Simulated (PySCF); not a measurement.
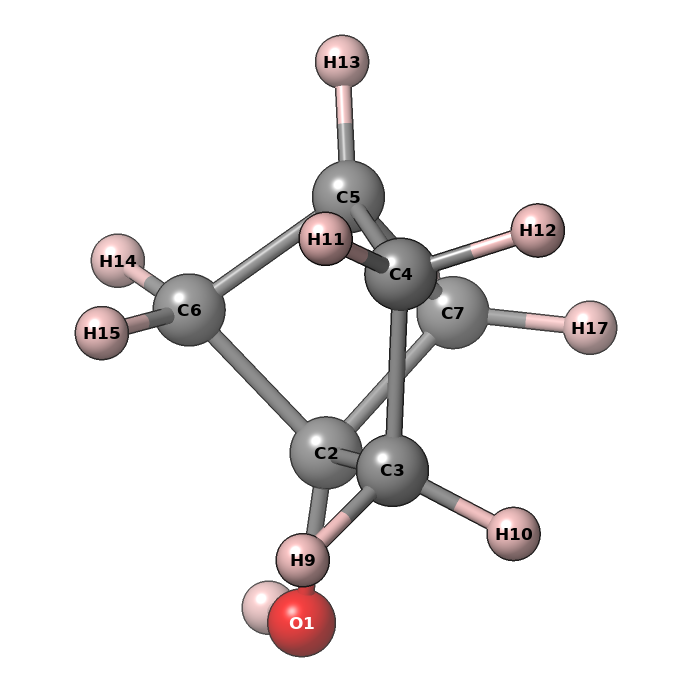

C2 lies behind C3. The molecule seen a little off the C3–C2 bond, C3 in front. Depth is shown by fading: the farther an atom, the more it takes the colour of the background. Geometry: a frame of a GFN2-xTB molecular-dynamics simulation, not a minimum.

What is the torsion angle C4–C3–C2–O1? The sign is positive where the front bond must turn clockwise to cover the back bond.

−178°, antiperiplanar (anti). The bonds about C3–C2 are staggered.

Time and hardware: the PBE0/pcSseg-1 NMR shielding run behind this (17 atoms in its input) took 60 s (wall time) on one thread (processor not recorded).
